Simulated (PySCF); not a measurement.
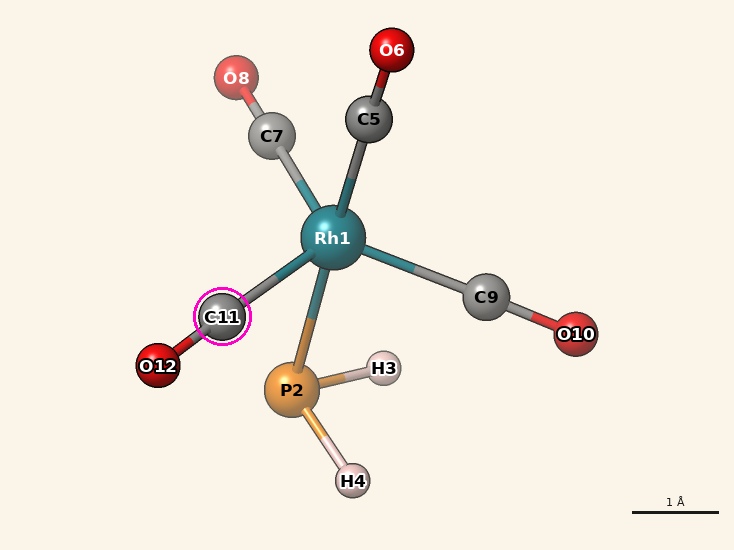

Orthographic view. Distant atoms are faded towards the background colour. The species is neutral and a spin singlet. The computed structure is the end point of a PBE0-D3(BJ)/def2-SVP optimisation. No frequency run is at hand to confirm it as a minimum.

**Which atoms are bonded to the circled atom?**

The circled atom is C11; it is bonded to Rh1, O12.

**What is the shortest path along bonds from the circled atom to H3?**

C11–Rh1–P2–H3, 3 bonds; through space the two are 4.17 Å apart.

**Of Rh1 and P2, which is nearer the viewer?**

Rh1; the bond to P2 points away from the viewer, so it looks shorter than its 2.48 Å.

Cost: the PBE0-D3(BJ)/def2-SVP geometry optimisation behind this took 13 min of wall time on one thread of Intel Xeon at 2.5 GHz. Shared host.
